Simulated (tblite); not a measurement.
Geometry relaxation of C2H6GeO (part 1 of 2)

System: C2H6GeO, multiplicity 3.
Method: GFN2-xTB geometry optimisation, gas phase (tblite 0.8.0).

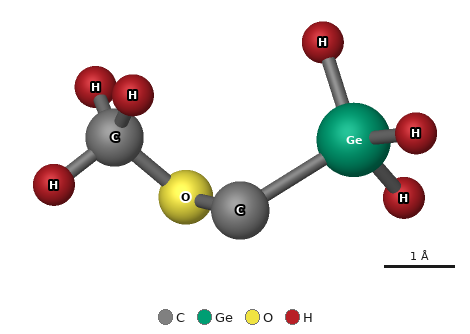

**Figure 1.** The structure as given in the input (ball-and-stick view, seen on its broad side). Sticks mark near contacts. Bond lengths as drawn: C–Ge 1.94 Å, C–H 1.10 to 1.13 Å, C–O 1.39 to 1.42 Å and Ge–H 1.55 to 1.57 Å.

### The input
```
{"job": {"kind": "relax", "xc": "GFN2-xTB", "basis": "xTB"}, "charge": 0, "multiplicity": 3}
C      0.483109    -0.879598     0.539462
Ge     1.680986     0.456045    -0.206365
O     -0.582721    -0.945057    -0.397823
C     -1.650509    -0.328133     0.234943
H      2.807208     0.828269     0.784538
H      0.808283     1.679239    -0.577394
H      2.276115    -0.249024    -1.476920
H     -2.245530    -1.173366     0.681952
H     -1.328888     0.371226     1.027298
H     -2.281198     0.262187    -0.490724
```

The first line tells a small driver script what to run in tblite; the rest is the geometry in Å.

Hardware: 1 CPU thread, shared host.

Launched with:
```bash
OMP_NUM_THREADS=1 python <driver script> task.json out
```

### What the program printed
```
step      E/eV     max force
  0    -357.32126    2.649
  1    -357.50399    0.951
  2    -357.56701    0.947
  3    -357.61357    0.696
  4    -357.66298    0.567
  5    -357.68425    0.514
  6    -357.71617    0.527
  7    -357.73547    0.454
  8    -357.76879    0.486
  9    -357.79026    0.470
 10    -357.80525    0.339
 11    -357.81553    0.280
 12    -357.82785    0.301
 13    -357.84382    0.472
 14    -357.85939    0.447
 15    -357.86798    0.248
 16    -357.87265    0.247
 17    -357.87694    0.197
 18    -357.88136    0.243
 19    -357.88504    0.189
 20    -357.88766    0.138
 21    -357.88978    0.132
 22    -357.89189    0.173
 23    -357.89363    0.154
 24    -357.89473    0.123
 25    -357.89548    0.075
 26    -357.89612    0.081
 27    -357.89671    0.066
 28    -357.89716    0.052
 29    -357.89743    0.047
 30    -357.89771    0.049
 31    -357.89800    0.043
 32    -357.89829    0.047
 33    -357.89854    0.045
 34    -357.89873    0.037
 35    -357.89887    0.037
 36    -357.89899    0.032
 37    -357.89911    0.047
 38    -357.89927    0.049
 39    -357.89945    0.041
 40    -357.89965    0.056
 41    -357.89989    0.064
 42    -357.90020    0.063
 43    -357.90064    0.076
 44    -357.90116    0.082
 45    -357.90162    0.068
 46    -357.90201    0.056
 47    -357.90245    0.076
 48    -357.90315    0.106
 49    -357.90413    0.127
 50    -357.90504    0.096
 51    -357.90560    0.044
 52    -357.90584    0.041
 53    -357.90600    0.043
 54    -357.90618    0.049
 55    -357.90636    0.042
 56    -357.90649    0.031
 57    -357.90658    0.027
 58    -357.90663    0.024
 59    -357.90669    0.023
 60    -357.90679    0.027
 61    -357.90692    0.038
 62    -357.90709    0.053
 63    -357.90733    0.067
 64    -357.90779    0.086
 65    -357.90875    0.157
 66    -357.91035    0.250
 67    -357.91286    0.278
 68    -357.90445    0.597
 69    -357.91891    0.197
 70    -357.92085    0.163
 71    -357.92325    0.167
 72    -357.92475    0.153
 73    -357.92678    0.105
 74    -357.92788    0.105
 75    -357.92843    0.055
 76    -357.92893    0.062
 77    -357.92987    0.073
 78    -357.93049    0.078
 79    -357.93111    0.050
 80    -357.93163    0.050
 81    -357.93190    0.049
 82    -357.93207    0.051
 83    -357.93218    0.034
 84    -357.93223    0.014
 85    -357.93226    0.012
 86    -357.93228    0.012
 87    -357.93230    0.013
 88    -357.93232    0.013
 89    -357.93235    0.012
 90    -357.93237    0.013
 91    -357.93241    0.015
 92    -357.93244    0.016
 93    -357.93248    0.015
 94    -357.93252    0.018
 95    -357.93257    0.020
 96    -357.93263    0.021
 97    -357.93272    0.024
 98    -357.93285    0.027
 99    -357.93304    0.041
100    -357.93328    0.059
101    -357.93358    0.072
102    -357.93394    0.081
103    -357.93425    0.082
104    -357.93427    0.101
105    -357.93472    0.056
106    -357.93493    0.035
107    -357.93519    0.030
108    -357.93530    0.051
109    -357.93542    0.023
110    -357.93546    0.013
111    -357.93548    0.009
112    -357.93549    0.014
113    -357.93551    0.015
114    -357.93553    0.014
115    -357.93554    0.009
116    -357.93555    0.009
117    -357.93556    0.008
118    -357.93556    0.005
```

### Trajectory as extended XYZ (Å, eV, eV/Å), 31 frames, from step=0 to step=118
```
10
Properties=species:S:1:pos:R:3:forces:R:3 step=0 energy=-357.32126
C     0.4831   -0.8796    0.5395   -0.8310  -0.0860  -1.9640
Ge    1.6810    0.4560   -0.2064    0.4730  -0.2380   0.0380
O    -0.5827   -0.9451   -0.3978    1.9620   0.2640   1.7600
C    -1.6505   -0.3281    0.2349   -1.8500  -0.0210  -0.0070
H     2.8072    0.8283    0.7845   -0.3970  -0.0890  -0.4150
H     0.8083    1.6792   -0.5774    0.4070  -0.3170   0.0000
H     2.2761   -0.2490   -1.4769   -0.2390   0.5760   0.5050
H    -2.2455   -1.1734    0.6820    0.0290   0.9520  -0.1650
H    -1.3289    0.3712    1.0273   -0.0890  -0.3050  -0.1900
H    -2.2812    0.2622   -0.4907    0.5340  -0.7350   0.4380
10
Properties=species:S:1:pos:R:3:forces:R:3 step=4 energy=-357.66298
C     0.5253   -0.8843    0.4417   -0.0760  -0.1940   0.0360
Ge    1.7236    0.4444   -0.2013   -0.1120   0.2340  -0.1150
O    -0.5653   -0.9334   -0.3202   -0.0650  -0.3040  -0.1490
C    -1.7076   -0.3270    0.2556    0.1950  -0.1430  -0.0110
H     2.7802    0.8224    0.7469    0.3040   0.0730   0.1840
H     0.8648    1.6400   -0.5796    0.2590  -0.0650  -0.0230
H     2.2615   -0.1805   -1.4341    0.2680   0.1820  -0.2880
H    -2.2916   -1.1247    0.6890   -0.5000  -0.1280   0.2240
H    -1.3598    0.3521    1.0203   -0.1700   0.3680   0.3970
H    -2.2643    0.2126   -0.4993   -0.1040  -0.0230  -0.2540
10
Properties=species:S:1:pos:R:3:forces:R:3 step=8 energy=-357.76879
C     0.5459   -0.9236    0.3885   -0.0920   0.0890   0.0180
Ge    1.7522    0.4521   -0.2064    0.1690  -0.3320  -0.0100
O    -0.5938   -0.9929   -0.2867   -0.2390  -0.0290   0.3710
C    -1.7314   -0.3434    0.2852   -0.2500   0.0410   0.0440
H     2.8248    0.8312    0.7569   -0.0130  -0.0750  -0.0200
H     0.9431    1.6334   -0.5952   -0.1050   0.3630  -0.0470
H     2.3231   -0.0867   -1.4768    0.2580   0.1290  -0.1050
H    -2.4066   -1.0943    0.7284    0.2430   0.1600  -0.0900
H    -1.4323    0.3863    1.0624   -0.0910  -0.2900  -0.3790
H    -2.2581    0.1596   -0.5373    0.1200  -0.0550   0.2190
10
Properties=species:S:1:pos:R:3:forces:R:3 step=12 energy=-357.82785
C     0.5386   -0.9292    0.3661   -0.0290   0.2070   0.1040
Ge    1.7840    0.4241   -0.2287   -0.1450   0.1940  -0.1800
O    -0.6446   -1.0515   -0.2068    0.1810  -0.2090  -0.0070
C    -1.7730   -0.3562    0.3041    0.0210  -0.0540  -0.0560
H     2.8499    0.8166    0.7596   -0.1770  -0.1930  -0.0990
H     0.9914    1.6771   -0.6050    0.1450  -0.1070   0.1080
H     2.4185   -0.0012   -1.5246    0.1490   0.0400   0.0420
H    -2.4607   -1.0682    0.7508   -0.1300  -0.1790   0.0680
H    -1.4882    0.3814    1.0458    0.1310   0.1890   0.1400
H    -2.2490    0.1286   -0.5423   -0.1450   0.1120  -0.1210
10
Properties=species:S:1:pos:R:3:forces:R:3 step=16 energy=-357.87265
C     0.5270   -0.8731    0.3734    0.0100   0.1020  -0.0330
Ge    1.7833    0.4268   -0.2901   -0.0150   0.0070  -0.0130
O    -0.6656   -1.1283   -0.1211   -0.0180   0.0570  -0.0460
C    -1.8036   -0.3730    0.3100    0.0680   0.0010   0.0710
H     2.8178    0.7512    0.7356   -0.0670  -0.1290   0.0760
H     1.0513    1.7058   -0.5897   -0.0300   0.1230  -0.0530
H     2.5296    0.0749   -1.5464   -0.0240  -0.0430  -0.0260
H    -2.5060   -1.0743    0.7700   -0.0130   0.1260  -0.0720
H    -1.5028    0.3901    1.0314   -0.0200  -0.0300   0.0370
H    -2.2642    0.1218   -0.5542    0.1100  -0.2130   0.0590
10
Properties=species:S:1:pos:R:3:forces:R:3 step=20 energy=-357.88766
C     0.5244   -0.8352    0.3647    0.0300  -0.0550  -0.0430
Ge    1.7796    0.4385   -0.3161    0.0080   0.0740  -0.0110
O    -0.6674   -1.1416   -0.0997    0.0150   0.0130   0.1020
C    -1.7986   -0.3806    0.3248   -0.0510  -0.0090  -0.0430
H     2.7899    0.6980    0.7462   -0.0080  -0.0480   0.0810
H     1.0695    1.7392   -0.5971    0.0330   0.0680  -0.0530
H     2.5563    0.0900   -1.5574   -0.0740  -0.0310  -0.0170
H    -2.5297   -1.0559    0.7679    0.0240  -0.0820   0.0930
H    -1.5096    0.3907    1.0411    0.0070  -0.0240  -0.0080
H    -2.2476    0.0787   -0.5554    0.0180   0.0930  -0.1000
10
Properties=species:S:1:pos:R:3:forces:R:3 step=24 energy=-357.89473
C     0.5307   -0.8233    0.3522    0.0240   0.0350   0.0110
Ge    1.7788    0.4565   -0.3285   -0.0220   0.0030   0.0440
O    -0.6678   -1.1504   -0.0707   -0.0280  -0.1090  -0.0490
C    -1.8058   -0.3848    0.3260    0.0280  -0.0030   0.0210
H     2.7724    0.6614    0.7660   -0.0130   0.0130  -0.0110
H     1.0869    1.7713   -0.6120    0.0710   0.0140  -0.0140
H     2.5542    0.0920   -1.5662   -0.0500  -0.0020  -0.0030
H    -2.5339   -1.0597    0.7809    0.0240   0.0060  -0.0400
H    -1.5145    0.3861    1.0415   -0.0390   0.0420  -0.0140
H    -2.2343    0.0727   -0.5702    0.0050   0.0030   0.0540
10
Properties=species:S:1:pos:R:3:forces:R:3 step=28 energy=-357.89716
C     0.5308   -0.8195    0.3493   -0.0280  -0.0130   0.0090
Ge    1.7745    0.4632   -0.3231   -0.0110  -0.0130  -0.0150
O    -0.6660   -1.1607   -0.0723    0.0070   0.0400   0.0290
C    -1.7994   -0.3874    0.3265   -0.0110  -0.0150  -0.0100
H     2.7662    0.6564    0.7726    0.0100   0.0230  -0.0090
H     1.1011    1.7833   -0.6199    0.0470   0.0220   0.0090
H     2.5336    0.0848   -1.5659   -0.0180   0.0000   0.0060
H    -2.5271   -1.0624    0.7775   -0.0260  -0.0120  -0.0020
H    -1.5180    0.3899    1.0399    0.0330  -0.0250  -0.0060
H    -2.2288    0.0741   -0.5658   -0.0020  -0.0070  -0.0110
10
Properties=species:S:1:pos:R:3:forces:R:3 step=32 energy=-357.89829
C     0.5269   -0.8154    0.3487    0.0230   0.0220   0.0340
Ge    1.7719    0.4640   -0.3265    0.0090   0.0190   0.0160
O    -0.6693   -1.1683   -0.0584   -0.0150  -0.0230  -0.0360
C    -1.8036   -0.3929    0.3280   -0.0150   0.0140   0.0070
H     2.7635    0.6534    0.7713    0.0070   0.0030  -0.0190
H     1.1288    1.7993   -0.6217    0.0030   0.0150   0.0150
H     2.5297    0.0906   -1.5691    0.0020  -0.0280  -0.0170
H    -2.5366   -1.0640    0.7771   -0.0070   0.0040  -0.0020
H    -1.5183    0.3866    1.0372   -0.0050  -0.0130   0.0230
H    -2.2262    0.0684   -0.5676   -0.0040  -0.0120  -0.0200
10
Properties=species:S:1:pos:R:3:forces:R:3 step=36 energy=-357.89899
C     0.5246   -0.8123    0.3580   -0.0090   0.0160  -0.0120
Ge    1.7695    0.4675   -0.3223    0.0080   0.0000  -0.0110
O    -0.6674   -1.1657   -0.0666    0.0210   0.0120   0.0200
C    -1.8029   -0.3933    0.3262    0.0020  -0.0160  -0.0140
H     2.7664    0.6591    0.7685    0.0250  -0.0040  -0.0050
H     1.1367    1.8082   -0.6191   -0.0020  -0.0020   0.0080
H     2.5150    0.0765   -1.5694   -0.0080  -0.0070   0.0100
H    -2.5353   -1.0668    0.7730   -0.0030   0.0000   0.0020
H    -1.5136    0.3808    1.0401   -0.0310  -0.0090  -0.0050
H    -2.2262    0.0677   -0.5694   -0.0040   0.0090   0.0060
10
Properties=species:S:1:pos:R:3:forces:R:3 step=40 energy=-357.89965
C     0.5233   -0.7994    0.3618    0.0020   0.0100   0.0020
Ge    1.7732    0.4719   -0.3238   -0.0140   0.0090   0.0220
O    -0.6651   -1.1671   -0.0604   -0.0040   0.0150   0.0090
C    -1.8062   -0.3993    0.3231   -0.0210   0.0190   0.0260
H     2.7778    0.6579    0.7615    0.0150  -0.0120  -0.0070
H     1.1509    1.8199   -0.6135    0.0030  -0.0140  -0.0020
H     2.5073    0.0680   -1.5707    0.0050  -0.0020  -0.0190
H    -2.5415   -1.0687    0.7713    0.0050  -0.0410  -0.0370
H    -1.5259    0.3728    1.0415   -0.0010   0.0330   0.0050
H    -2.2269    0.0659   -0.5719    0.0090  -0.0170   0.0020
10
Properties=species:S:1:pos:R:3:forces:R:3 step=44 energy=-357.90116
C     0.5194   -0.7642    0.3723    0.0150  -0.0230   0.0650
Ge    1.7803    0.4832   -0.3239    0.0640  -0.0380  -0.0350
O    -0.6618   -1.1627   -0.0394   -0.0380   0.0190   0.0000
C    -1.8195   -0.4078    0.3255    0.0310   0.0060  -0.0080
H     2.8108    0.6480    0.7418   -0.0180  -0.0170  -0.0030
H     1.1844    1.8417   -0.6013   -0.0060   0.0230  -0.0240
H     2.4930    0.0510   -1.5791   -0.0310   0.0370   0.0160
H    -2.5556   -1.0898    0.7523    0.0220  -0.0170  -0.0100
H    -1.5581    0.3679    1.0474   -0.0280   0.0030   0.0230
H    -2.2260    0.0545   -0.5766   -0.0100   0.0050  -0.0240
10
Properties=species:S:1:pos:R:3:forces:R:3 step=48 energy=-357.90315
C     0.5180   -0.7320    0.4026    0.0020   0.0110   0.0220
Ge    1.7947    0.4893   -0.3242   -0.0930   0.0150   0.0490
O    -0.6552   -1.1465   -0.0211    0.0870   0.0230   0.0010
C    -1.8295   -0.4127    0.3237   -0.0210  -0.0020  -0.0110
H     2.8470    0.6357    0.7207   -0.0070  -0.0110   0.0060
H     1.2173    1.8651   -0.5945    0.0370  -0.0620  -0.0120
H     2.4607    0.0326   -1.5878    0.0180   0.0190  -0.0650
H    -2.5574   -1.1198    0.7252    0.0010   0.0390   0.0020
H    -1.6017    0.3623    1.0596   -0.0300  -0.0360  -0.0120
H    -2.2271    0.0477   -0.5851    0.0070   0.0020   0.0200
10
Properties=species:S:1:pos:R:3:forces:R:3 step=52 energy=-357.90584
C     0.5163   -0.6724    0.4549   -0.0310   0.0270   0.0040
Ge    1.8053    0.4994   -0.3247    0.0320  -0.0030   0.0070
O    -0.6369   -1.1241    0.0195   -0.0200   0.0010   0.0040
C    -1.8468   -0.4258    0.3208    0.0050  -0.0150   0.0000
H     2.8944    0.6054    0.6865   -0.0020   0.0020   0.0040
H     1.2905    1.8972   -0.5881   -0.0110  -0.0210  -0.0050
H     2.4182    0.0215   -1.6132   -0.0180   0.0130  -0.0090
H    -2.5687   -1.1572    0.6848   -0.0100  -0.0080   0.0070
H    -1.6796    0.3453    1.0751    0.0170  -0.0080  -0.0050
H    -2.2259    0.0324   -0.5966    0.0370   0.0110  -0.0060
```

Cost: the GFN2-xTB geometry optimisation behind this (10 atoms in its input) took 1.4 s (wall time) on one thread of Intel Xeon Platinum 8488C. The machine was shared with other jobs.
